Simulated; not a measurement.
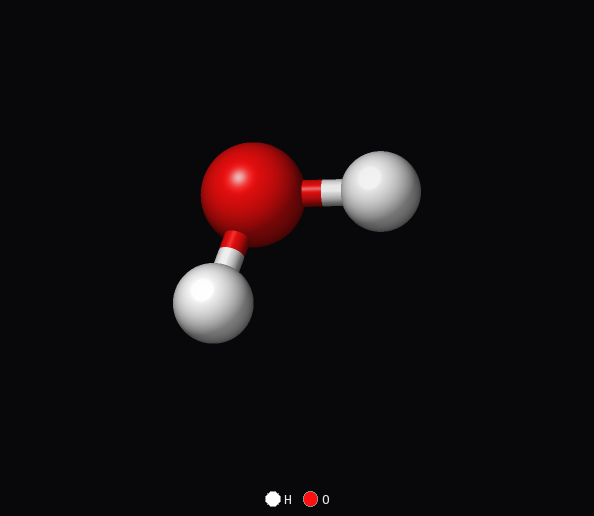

Ball-and-stick drawing of a structure. Every bond is drawn as one stick, whatever its order.

Computed geometry: PBE0-D4/def2-TZVP optimisation.

What does the picture show?

The molecule is H2O. This geometry has C2v symmetry. Coordination: 1 O bent.

Time and hardware: the PBE0-D4/def2-TZVP relaxation behind this (3 atoms in its input) took 0.7 s of wall time on 4 threads of AMD EPYC 7R13. The host was shared, and the program was a development build.
